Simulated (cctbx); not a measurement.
# What bonding does to the structure factors of MnO₂

MnO₂ (space group P3̄m1, No. 164); a = 2.894 Å and c = 5.313 Å. Static structure factors of the conventional cell, from a PBE density from GPAW (a 550 eV cutoff and 7 × 7 × 4 k-points), are set against those of free spherical atoms at the same places. The geometry is the one relaxed with PBE. The run is spin-polarised and started ferromagnetic.

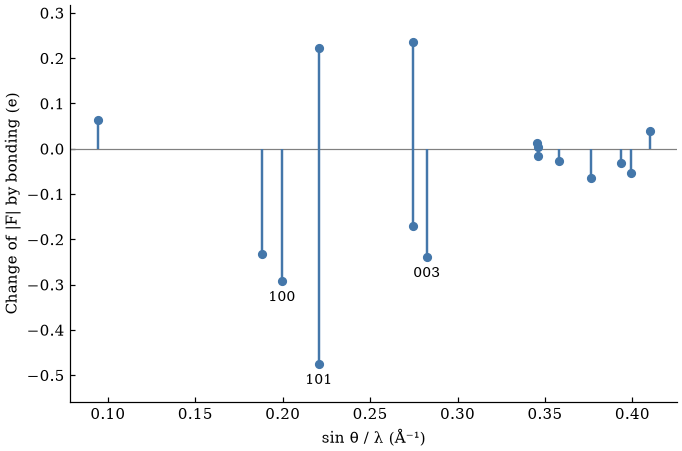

Among the reflections shown the largest change is on 101: |F| goes from 7.78 to 7.31 e, a change of −6.1 %.

| reflection | d (Å) | free atoms (e) | crystal (e) | change (e) |
| --- | --- | --- | --- | --- |
| 001 | 5.313 | 29.01 | 29.07 | 0.063 |
| 002 | 2.656 | 11.88 | 11.65 | −0.232 |
| 100 | 2.506 | 13.36 | 13.06 | −0.293 |
| 101 | 2.267 | 7.78 | 7.31 | −0.476 |
| 1 0 −1 | 2.267 | 24.27 | 24.49 | 0.222 |
| 102 | 1.823 | 13.51 | 13.34 | −0.171 |
| 1 0 −2 | 1.823 | 25.22 | 25.46 | 0.235 |
| 003 | 1.771 | 7.94 | 7.70 | −0.240 |

The structure is taken as given: this run doesn't tell whether it is the form that the compound takes at room conditions.

Values given without a source come from calculations.

Wall times in the study that this comes from, which may hold more runs than are used here (MnO2), on shared hosts:

| program | run | level | atoms | k-mesh | cutoff | hardware | wall time |
| --- | --- | --- | --- | --- | --- | --- | --- |
| GPAW | SCF and density | PBE, spin-polarised | 3 | 7×7×4 | 550 eV | 4 MPI ranks of Arm Neoverse V2 | 8.7 s |
| cctbx | structure factors | – | – | – | – | 1 thread of Arm Neoverse V2 | 0.22 s |

Each time is that of one step. Some steps read the files of earlier runs, which need not all be listed here.
